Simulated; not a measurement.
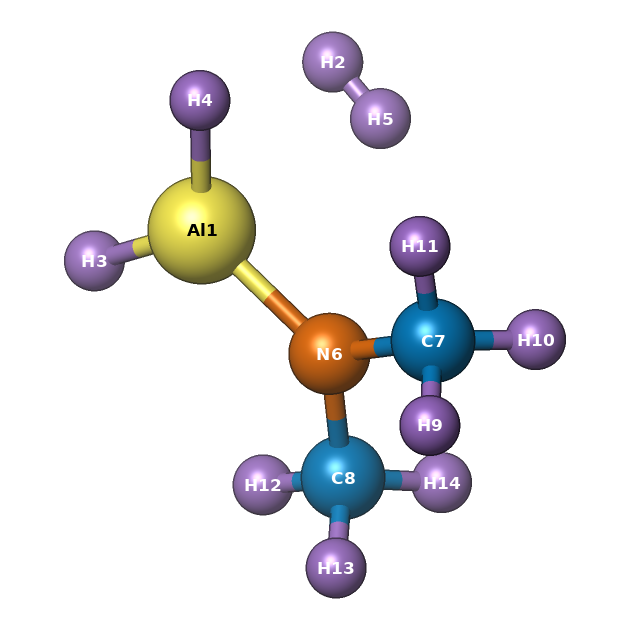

Computed geometry: PBE0-D4/def2-TZVP optimisation.

**How are the neighbours of atom 6 arranged?**

N6 has 3 neighbours (Al1 at 1.77, C7 at 1.44, C8 at 1.44 Å); the arrangement is trigonal planar.

**Describe the coordination of atom 1.**

Al1 has 3 neighbours (H3 at 1.58, H4 at 1.58, N6 at 1.77 Å); the arrangement is trigonal planar.

**What is the geometry at C7?**

C7 has 4 neighbours (N6 at 1.44, H9 at 1.10, H10 at 1.10, H11 at 1.09 Å); the arrangement is tetrahedral.

The PBE0-D4/def2-TZVP run behind this (14 atoms in its input) took 28 s on 4 threads of Intel Xeon Platinum 8488C. The host was shared, and the program was a development build.
